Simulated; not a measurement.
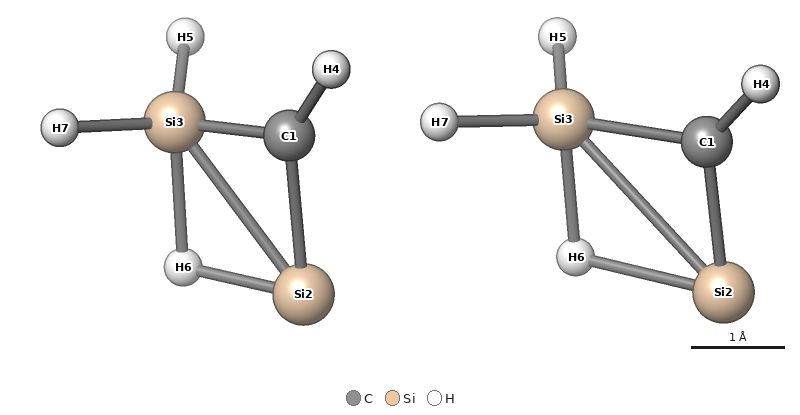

Two geometries of CH$_{4}$Si$_{2}$, drawn at one scale. One is the start of a relaxation, the other its converged end. The picture is a ball-and-stick view, seen at a tilt.

These are results of an electronic-structure code, RKS PBE-D4/def2-SVP, not measurements. Set-up: force threshold 0.03 eV/Å; at most 250 steps.

Question: Which of the two is the end point?

Answer: The right one is the relaxed one. It is one of the separated reactants of a reaction. The energy falls by 316.3 kJ/mol in 6 geometry steps. Largest force component: 14 eV/Å at the start, 0.024 eV/Å at the end. The largest move after the best rigid fit is that of H4, 0.38 Å. Largest moves by element: H 0.38 Å, Si 0.27 Å, C 0.22 Å. Some distances before and after: C1–Si3 1.457 → 1.812 Å, Si2–H6 1.517 → 1.864 Å, Si2–Si3 2.321 → 2.553 Å, C1–Si2 1.868 → 1.763 Å. Bond angles that change, for instance: H5–Si3–H7 122.0° → 109.8°, C1–Si3–Si2 53.5° → 43.7°, Si2–C1–H4 144.7° → 135.0°.

The run behind this (7 atoms in its input) needed 7 s on 2 threads of Arm Neoverse V2. Launch command: `dft run in.yaml --threads 2 --pin off --events-out ev --progress --plain --max-ram 4352MiB`. The host was shared with other jobs. The program was a development build.
